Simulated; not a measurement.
# MnI2 (1T sheet): how robust is the cRPA U?

Wanted: the sensitivity and cost of U and J for MnI2 (1T sheet).

Calculated with an electronic-structure code; constrained RPA on LDA, plane waves, PAW.

## 1. The structure

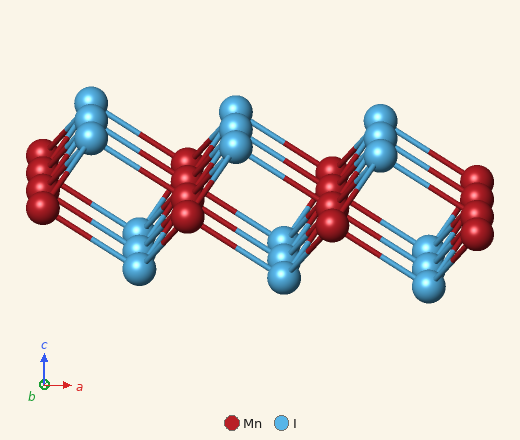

Start, viewed nearly edge on; manganese red, iodine blue. 3×3×1 cells are drawn. Some periodic images of atoms are drawn too.

The cell holds 3 atoms: 1 Mn and 2 I. Its edges and angles: a = 3.780 Å, b = 3.780 Å, c = 30.583 Å, α = 90.0°, β = 90.0°, γ = 120.0°. Vacuum lies along c.

The structure was relaxed with LDA. The structure was generated from a model, not taken from a measurement. The runs that relaxed it are not among those shown. The program's search for lower electronic states was switched off, so nothing shows that the state found is the lowest. Spin-orbit coupling is left out unless a step names it. The default PAW set here is soft_2. Its files were made with PBE. The Coulomb interaction is cut off across the vacuum.

## 2. Base: Mn t2g, bands v3 to v1, 6×6×1 mesh, medium accuracy

Constrained RPA screens the interaction with every transition except those inside the target bands, which a later many-body model would treat itself.

input.yaml

```yaml
crystal:
  lattice:
    - [0.0, 2.6729483, 2.6729483]
    - [2.6729483, -2.6729483, 0.0]
    - [17.65698339, 17.65698339, -17.65698339]
  atoms:
    - { symbol: Mn, position: [0.0, 0.0, 0.3170311585] }
    - { symbol: I, position: [0.3333333333, 0.6666666667, 0.362400398] }
    - { symbol: I, position: [0.6666666667, 0.3333333333, 0.2716619189] }
  periodic: [true, true, false]
kpoints:
  mp_grid: { grid: [6, 6, 1] }
hamiltonian:
  xc: lda
scf:
  occupations: { method: gaussian, width: 0.08 }
  n_extra_bands: 19
  max_iter: 150
  lower_state_search: "off"
output:
  crpa:
    kmesh: [6, 6, 1]
    target_bands: [v3, v1]
    projections: [{ species: Mn, l: d, shell: 3, orbitals: [dxz, dyz, dxy] }]
  local_orbitals:
    kmesh: [12, 12, 1]
    orbitals: [{ species: Mn, l: d, shell: 3, orbitals: [dxz, dyz, dxy] }]
    window: { bands: [v3, v1] }
    seedname: lo
```

Command:

```bash
dft run input.yaml --threads 4 --pin off --max-ram 14745MiB --backend cpu --events-out ev --progress --plain --runs-dir out
```

Numbers of over 12 decimals in the logs are rounded to 6 here.

Output:

```text
scf.n_extra_bands = 19 over 25 filled bands (N_el = 49.0): the run solves 44 bands
Engine: dft, aarch64-unknown-linux-gnu
Pseudopotentials: kind: paw
Pseudopotential: Mn, paw, valence charge 15, recommended cutoff 420 eV (normal), Mn.paw
Pseudopotential: I, paw, valence charge 17, recommended cutoff 420 eV (normal), I.paw
Functional definition: SPW92
  exchange = slater_x
  correlation = pw_c
Crystal: 3 atoms, lattice volume = 378.459 Å³
Basis set: ecut = 420 eV, 7375 PW (Γ)
Bands: 44, of which v1, the nominal top of the filled ones, is band 25 counted from 1 (24 counted from 0)
Symmetry: 12 space group operations
Space group: P-3m1 (ITA 164), of the structure as read, at distance tolerance 7.2e-5 Å
k-points: 7 of 36
Non-local potential: Mn, projectors of the file, l = 0: 3, l = 1: 2, l = 2: 3, l = 3: 1
Non-local potential: I, projectors of the file, l = 0: 2, l = 1: 2, l = 2: 2, l = 3: 2
PAW form: soft (Blöchl's): semilocal exchange-correlation on the pseudo side does not see the compensation charge
PAW frozen core: Mn, regenerated for the run's functional, and the local potential with it (the file was generated under x = pbe(κ = 0.804, μ = 0.219515), c = pbe(β = 0.066725))
PAW frozen core: I, regenerated for the run's functional, and the local potential with it (the file was generated under x = pbe(κ = 0.804, μ = 0.219515), c = pbe(β = 0.066725))
PAW one-centre angular grid: Mn, 590 points (default); XC on 64 Gauss nodes
PAW one-centre angular grid: I, 590 points (default); XC on 64 Gauss nodes
Initial density: superposition of atomic densities (neutral atoms: chi_scale 0, normalization atom), corrected by the library's trained network
Initial wavefunctions: pseudopotential atomic-orbital guess
Functional: x = slater, c = lda
SCF iter   1: F=—  HF=-18552.465857 eV  |F-HF|=—  |Δ(HF+E_count)|=         —  Δρ=1.10e-2  dr2=1.26e-1  ethr=1.77e-3  ⟨swp⟩=12.4  Hψ=2150  notcnv=0  defer=57
preconditioner: auto → LDOS  [insulator: Δε(μ)=0.092 eV  Ē_g=11.784 eV  σ=0.080 eV  W_gap=0.58  n_scr=36 (ndim 8)  ℏωp=8.7 eV  f_vac=0.778  D(μ)=7.57/eV (n_scr^D=18)  ε∞_Penn≈1.6  β→1.0]
SCF iter   2: F=—  HF=-18552.613389 eV  |F-HF|=—  |Δ(HF+E_count)|=   1.48e-1  Δρ=2.53e-2  dr2=6.81e-1  ethr=2.58e-4  ⟨swp⟩=3.0  Hψ=641  notcnv=0  defer=90  recentre
SCF iter   3: F=—  HF=-18552.432852 eV  |F-HF|=—  |Δ(HF+E_count)|=   1.81e-1  Δρ=2.77e-3  dr2=1.11e-2  ethr=2.58e-4  ⟨swp⟩=2.4  Hψ=447  notcnv=0  defer=90
SCF iter   4: F=—  HF=-18552.430929 eV  |F-HF|=—  |Δ(HF+E_count)|=   1.92e-3  Δρ=6.83e-4  dr2=2.60e-3  ethr=2.26e-5  ⟨swp⟩=3.1  Hψ=527  notcnv=0  defer=90
SCF iter   5: F=—  HF=-18552.430854 eV  |F-HF|=—  |Δ(HF+E_count)|=   7.49e-5  Δρ=6.26e-4  dr2=1.72e-3  ethr=5.31e-6  ⟨swp⟩=3.4  Hψ=385  notcnv=0  defer=90
[...]
SCF iter  10: F=—  HF=-18552.430802 eV  |F-HF|=—  |Δ(HF+E_count)|=  9.02e-10  Δρ=6.65e-6  dr2=1.93e-7  ethr=2.04e-10  ⟨swp⟩=23.4  Hψ=2526  notcnv=0
SCF iter  11: F=-18552.430802 eV  HF=-18552.430802 eV  |F-HF|=4.57e-9  |Δ(HF+E_count)|=   1.31e-8  Δρ=1.80e-6  dr2=7.83e-9  ethr=2.04e-10  ⟨swp⟩=4.1  Hψ=886  notcnv=0
SCF 1 converged in 11 iterations: F = -18552.430802 eV  dr2 = 7.83e-9
[...]
NSCF: frozen V_eff on 22 k-points
NSCF: frozen V_eff on 7 k-points
[...]
cRPA screening: q 1/36
cRPA screening: q 2/36
cRPA screening: q 8/36 (q-point 3)
cRPA screening: q 14/36 (q-point 4)
cRPA screening: q 17/36 (q-point 8)
cRPA screening: q 23/36 (q-point 9)
cRPA screening: q 35/36 (q-point 15)
SCF converged after 11 iterations
Free energy (F): -18552.430802 eV
Harris-Foulkes:  -18552.430802 eV  (|F-HF|=4.57e-9)
Internal energy: -18552.387142 eV  (E = F + TS)
E sigma→0 (E₀):  -18552.408972 eV
Entropy (-TS):   -0.043661 eV (-14.554 meV/atom)
Fermi energy:    -4.330507 eV
--- Per-component energies (eV) ---
  E_band       = -1678.243862
  E_kinetic    = 693.992403
  E_local      = -114389.007493  (includes V_loc(G=0)·N_el)
  E_nonlocal   = 77.657750
  E_hartree    = 56743.891258
  E_xc         = -369.493760
  E_vxc        = -405.249932  (∫ρ·V_xc dr)
  E_paw        = -10565.299008  (= ΣΔE_a)
  E_vpaw       = -1143.435103  (= ΣTr[D̂ρ^β])
  E_aug_tail   = 0.000130  (compensation charges beyond the density's cutoff)
  E_ewald      = 49253.925194
  E_core_change = 1.946383  (= ΣΔE_core)
  E_smearing   = -0.043661  (= −TS)
  E_closure    = -0.000000  (closes the sum)
  Σ components = -18552.430802   (vs F -18552.430802, Δ=0.00e0)
--- Band table (eV; the first three rows and the last of 7) ---
  k-point 0: bands = [... 21 lower, -5.8165, -5.0462, -5.0462, -4.5969, -2.5552, -2.5552, -0.9528, -0.6573, ... 15 higher]
  k-point 1: bands = [... 21 lower, -6.4306, -4.9757, -4.5264, -4.3060, -3.3999, -2.8322, -0.4298, -0.1792, ... 15 higher]
  k-point 2: bands = [... 21 lower, -6.9511, -5.1200, -4.4199, -4.3195, -3.2222, -2.8873, -0.8314, 0.4917, ... 15 higher]
  k-point 6: bands = [... 21 lower, -7.7262, -4.8768, -4.3179, -4.3179, -3.3783, -3.3783, 0.2061, 1.5335, ... 15 higher]
  the weakly bound empty levels are not read free of the cell's end (no_gap_told)
--- cRPA (band scheme, projected local orbitals): target bands 23..25 (1-based), 3 Wannier function(s), 6×6×1 mesh, 50 bands' worth read of 55 solved, ecut_chi 136.0 eV, v(q+G=0) probe_charge, pair densities all_electron ---
  χ-basis size per q: N_G = 1342..1415
  window electrons = 5.0000, filled by tetrahedron_uncorrected; constrained ε̄⁻¹(q = 0, 0) head = 0.510925; min gauge Gram eig = 0.7285
  Kanamori averages over each shell's own Wannier functions (sites counted from 0, functions from 1):
    Site 0, 3D, 3 of 5 d orbitals (Wannier functions 1, 2, 3; wannier90's mr 2, 3, 5):
      screened: U = 2.3437 eV, U' = 1.5962 eV, J = 0.3518 eV
      screened, to within: U = 3.6e-3 eV, U' = 3.6e-3 eV, J = 7.2e-4 eV
      bare: V = 15.8902 eV, V' = 14.7541 eV, J = 0.5433 eV
  Hermiticity witness max|P − P†| over intra, direct and exchange elements: 5.33e-15 eV (screened), 3.02e-17 eV (bare)
  Reality witness max|Im| over intra, direct and exchange elements: 7.26e-17 eV (screened), 7.29e-17 eV (bare)
```

It took 4.9 min on 4 threads of Arm Neoverse V2, shared host; peak memory 2.1 GiB; 19 min of CPU time.

The column dr2 measures how far the density is from self-consistency, as an energy; F and HF (Harris–Foulkes) agree once it is small.

Numbers from this step:

```
U                                                 : 2.344 eV
U prime (inter-orbital)                           : 1.596 eV
J                                                 : 0.3518 eV
bare V                                            : 15.89 eV
bare J                                            : 0.5433 eV
stated bound on U                                 : 0.003535 eV
U over bare V                                     : 0.1475
electrons in the window                           : 5.000
head of the constrained inverse dielectric matrix : 0.5109
least eigenvalue of the projection's overlap      : 0.7285
target functions                                  : 3
bands in the sums                                 : 50
r.m.s. miss of the model bands                    : 0.002878 eV
width of the target bands                         : 0.9250 eV
weight of the projected orbitals in the window    : 0.8910
```

On the Mn t2g shell, screening brings the on-site interaction from 15.9 eV down to U = 2.34 eV.

## 3. Changed: 3×3×1 mesh

Edit input.yaml of step 2 so:

```diff
@@ -21,9 +21,4 @@
   crpa:
-    kmesh: [6, 6, 1]
+    kmesh: [3, 3, 1]
     target_bands: [v3, v1]
     projections: [{ species: Mn, l: d, shell: 3, orbitals: [dxz, dyz, dxy] }]
-  local_orbitals:
-    kmesh: [12, 12, 1]
-    orbitals: [{ species: Mn, l: d, shell: 3, orbitals: [dxz, dyz, dxy] }]
-    window: { bands: [v3, v1] }
-    seedname: lo
```

Output:

```text
[...]
Crystal: 3 atoms, lattice volume = 378.459 Å³
Basis set: ecut = 420 eV, 7375 PW (Γ)
Bands: 44, of which v1, the nominal top of the filled ones, is band 25 counted from 1 (24 counted from 0)
Symmetry: 12 space group operations
[...]
k-points: 7 of 36
[...]
SCF iter   1: F=—  HF=-18552.465857 eV  |F-HF|=—  |Δ(HF+E_count)|=         —  Δρ=1.10e-2  dr2=1.26e-1  ethr=1.77e-3  ⟨swp⟩=12.4  Hψ=2150  notcnv=0  defer=57
[...]
SCF iter  11: F=-18552.430802 eV  HF=-18552.430802 eV  |F-HF|=4.57e-9  |Δ(HF+E_count)|=   1.31e-8  Δρ=1.80e-6  dr2=7.83e-9  ethr=2.04e-10  ⟨swp⟩=4.1  Hψ=886  notcnv=0
SCF 1 converged in 11 iterations: F = -18552.430802 eV  dr2 = 7.83e-9
[...]
NSCF: frozen V_eff on 3 k-points
[...]
cRPA screening: q 1/9
cRPA screening: q 2/9
cRPA screening: q 8/9 (q-point 5)
SCF converged after 11 iterations
Free energy (F): -18552.430802 eV
[...]
Internal energy: -18552.387142 eV  (E = F + TS)
E sigma→0 (E₀):  -18552.408972 eV
Entropy (-TS):   -0.043661 eV (-14.554 meV/atom)
Fermi energy:    -4.330507 eV
[...]
--- Band table (eV; the first three rows and the last of 7) ---
  k-point 0: bands = [... 21 lower, -5.8165, -5.0462, -5.0462, -4.5969, -2.5552, -2.5552, -0.9528, -0.6573, ... 15 higher]
  k-point 1: bands = [... 21 lower, -6.4306, -4.9757, -4.5264, -4.3060, -3.3999, -2.8322, -0.4298, -0.1792, ... 15 higher]
  k-point 2: bands = [... 21 lower, -6.9511, -5.1200, -4.4199, -4.3195, -3.2222, -2.8873, -0.8314, 0.4917, ... 15 higher]
  k-point 6: bands = [... 21 lower, -7.7262, -4.8768, -4.3179, -4.3179, -3.3783, -3.3783, 0.2061, 1.5335, ... 15 higher]
  the weakly bound empty levels are not read free of the cell's end (no_gap_told)
[...]
χ-basis size per q: N_G = 1354..1415
[...]
Site 0, 3D, 3 of 5 d orbitals (Wannier functions 1, 2, 3; wannier90's mr 2, 3, 5):
      screened: U = 2.5938 eV, U' = 1.8128 eV, J = 0.3670 eV
      screened, to within: U = 4.4e-3 eV, U' = 4.4e-3 eV, J = 7.7e-4 eV
      bare: V = 16.3017 eV, V' = 15.1393 eV, J = 0.5544 eV
[...]
```

The job ended after 65 s (4 threads; peak memory 1.9 GiB; 4.1 min of CPU time).

Numbers from this step:

- U: 2.594 eV
- U prime (inter-orbital): 1.813 eV
- J: 0.3670 eV
- bare V: 16.30 eV
- bare J: 0.5544 eV
- stated bound on U: 0.004325 eV
- U over bare V: 0.1591
- electrons in the window: 5.000
- head of the constrained inverse dielectric matrix: 0.5105
- least eigenvalue of the projection's overlap: 0.7610
- target functions: 3
- bands in the sums: 50
- width of the target bands: 0.9250 eV
- weight of the projected orbitals in the window: 0.8910

On the Mn t2g shell, screening brings the on-site interaction from 16.3 eV down to U = 2.59 eV.

## 4. Changed: smooth pair densities

Edit input.yaml of step 3 so:

```diff
@@ -21,4 +21,5 @@
   crpa:
-    kmesh: [3, 3, 1]
+    kmesh: [6, 6, 1]
     target_bands: [v3, v1]
     projections: [{ species: Mn, l: d, shell: 3, orbitals: [dxz, dyz, dxy] }]
+    pair_densities: pseudo
```

Output:

```text
[...]
Crystal: 3 atoms, lattice volume = 378.459 Å³
Basis set: ecut = 420 eV, 7375 PW (Γ)
Bands: 44, of which v1, the nominal top of the filled ones, is band 25 counted from 1 (24 counted from 0)
Symmetry: 12 space group operations
[...]
k-points: 7 of 36
[...]
the weakly bound empty levels are not read free of the cell's end (no_gap_told)
[...]
χ-basis size per q: N_G = 1342..1415
[...]
Site 0, 3D, 3 of 5 d orbitals (Wannier functions 1, 2, 3; wannier90's mr 2, 3, 5):
      screened: U = 2.3637 eV, U' = 1.5909 eV, J = 0.3628 eV
      screened, to within: U = 2.2e-3 eV, U' = 2.2e-3 eV, J = 4.2e-4 eV
      screened, sum over states alone: U = 2.5988 eV, U' = 1.6024 eV, J = 0.4603 eV
      bare: V = 15.8902 eV, V' = 14.7541 eV, J = 0.5433 eV
[...]
[key lines of the parts left out:]
SCF converged after 11 iterations
Free energy (F): -18552.430802 eV
Fermi energy:    -4.330507 eV
```

Run time: 4.4 min. Hardware: 4 threads; peak memory 2 GiB.

This step gave:

| Item | Value |
| --- | --- |
| U | 2.364 eV |
| U prime (inter-orbital) | 1.591 eV |
| J | 0.3628 eV |
| bare V | 15.89 eV |
| bare J | 0.5433 eV |
| stated bound on U | 0.002155 eV |
| U over bare V | 0.1488 |
| electrons in the window | 5.000 |
| head of the constrained inverse dielectric matrix | 0.5111 |
| least eigenvalue of the projection's overlap | 0.7285 |
| target functions | 3 |
| bands in the sums | 50 |
| width of the target bands | 0.9250 eV |
| weight of the projected orbitals in the window | 0.8910 |

On the Mn t2g shell, screening brings the on-site interaction from 15.9 eV down to U = 2.36 eV.

## 5. Changed: sums over states

Edit input.yaml of step 4 so:

```diff
@@ -24,2 +24,4 @@
     projections: [{ species: Mn, l: d, shell: 3, orbitals: [dxz, dyz, dxy] }]
-    pair_densities: pseudo
+    accuracy: sum_over_states
+    n_empty_bands: 100
+    ecut_chi: 250
```

Output:

```text
[...]
Crystal: 3 atoms, lattice volume = 378.459 Å³
Basis set: ecut = 420 eV, 7375 PW (Γ)
Bands: 44, of which v1, the nominal top of the filled ones, is band 25 counted from 1 (24 counted from 0)
Symmetry: 12 space group operations
[...]
k-points: 7 of 36
[...]
χ-basis size per q: N_G = 3355..3453
[...]
U and J over all bands: no bound (output.crpa.accuracy: sum_over_states); those below are of the sums over the bands read on the sphere of ecut_chi, with what the atoms add
[...]
Site 0, 3D, 3 of 5 d orbitals (Wannier functions 1, 2, 3; wannier90's mr 2, 3, 5):
      screened: U = 2.4135 eV, U' = 1.5523 eV, J = 0.3922 eV
      bare: V = 15.8902 eV, V' = 14.7541 eV, J = 0.5433 eV
[...]
[key lines of the parts left out:]
SCF converged after 11 iterations
Free energy (F): -18552.430802 eV
Fermi energy:    -4.330507 eV
```

Wall time 79 s (4 threads); peak memory 1.8 GiB.

This variant gives U = 2.41 eV against 2.34 eV. It is a finite sum over empty states with no bound on its error and stays out of the table below.

(Part 1 of 2 ends here.)

[Paths, hosts, dates, memory and timing lines, banners, echoed tables and standing remarks are left out of the program output.]

[Logs are printed without paths, hosts, clocks, repeated set-up lines and the standing remarks that a program may print on its own settings, such as how far it seeks lower states.]

[Runs of the session that timed out or met a known fault of the program may be left out.]

[Hosts, paths, dates, database ids (printed as entryN), source tags and the programs' standing remarks are cut or masked in the printed files.]
